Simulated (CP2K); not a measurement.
# 4-hydroxypyridine: bond lengths and angles

4-hydroxypyridine (C₅H₅NO), its geometry optimised with PBE in CP2K. Hydrogen atoms carry no label.

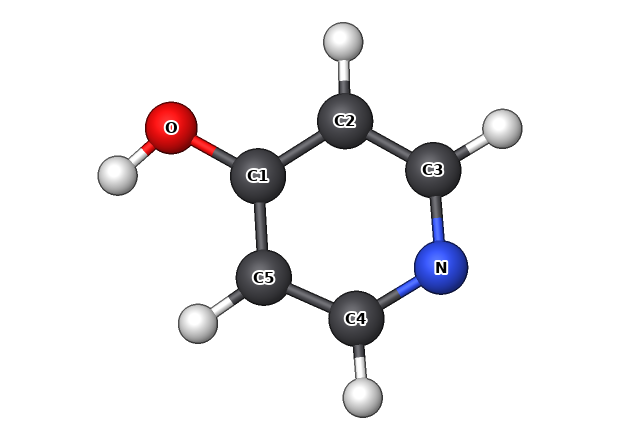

All atoms other than hydrogen lie in one plane, to within 0.01 Å. Among the bonds without hydrogen the shortest is an N–C bond with 1.344 Å, the longest a C–C bond with 1.400 Å.

| bond | length (Å) |
| --- | --- |
| O–C1 | 1.371 |
| C1–C2 | 1.400 |
| C1–C5 | 1.400 |
| C2–C3 | 1.394 |
| C3–N | 1.348 |
| N–C4 | 1.344 |
| C4–C5 | 1.397 |

```
   angle  degrees
 O–C1–C2    118.1
 O–C1–C5    123.3
C2–C1–C5    118.6
C1–C2–C3    118.1
 C2–C3–N    124.6
 C3–N–C4    116.0
 N–C4–C5    124.4
C1–C5–C4    118.3
```

Measured cost: 5 min on 2 threads of Arm Neoverse V1, shared host (CP2K, relaxation, PBE, C5H5NO, 12 atoms, basis TZV2P-MOLOPT).
